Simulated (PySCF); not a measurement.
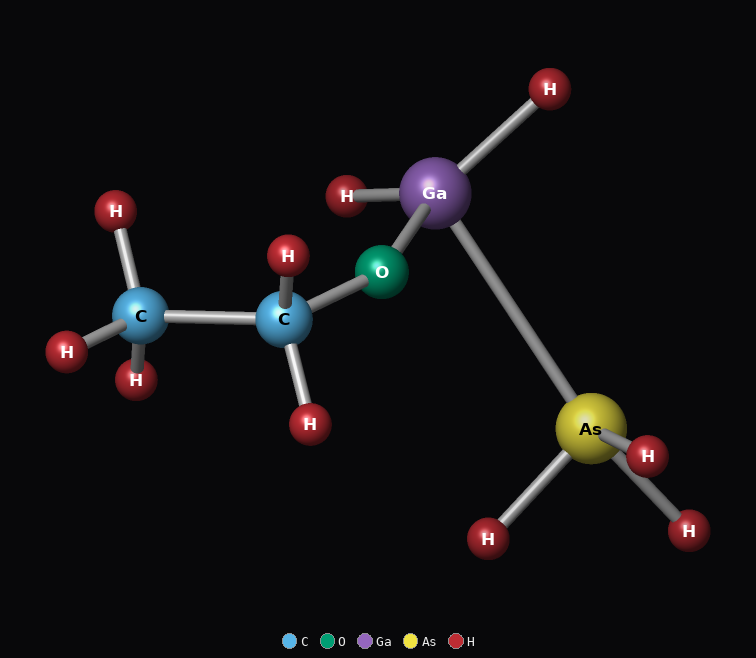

Computed geometry: GFN2-xTB optimisation. No frequency run is at hand to confirm it as a minimum. Level of theory: PBE0/def2-SVPD, gas phase (PySCF 2.14.0). Excitations: vertical, linear response.

> Estimate the dipole moment.

2.08 D.

> What is the mean static polarisability?

96.0 bohr³.

> Estimate the lowest vertical singlet excitation.

5.11 eV.

> What is the HOMO energy (Kohn–Sham orbital)?

−7.07 eV.

The geometry is semi-empirical. Around As, Ga such bond lengths and angles can be off by a tenth of an ångström or more and by several degrees, and values that hang on the shape move with them.

Time and hardware: the TDDFT PBE0/def2-SVPD run behind this (15 atoms in its input) needed 1.9 min of wall time on one thread (processor not recorded).
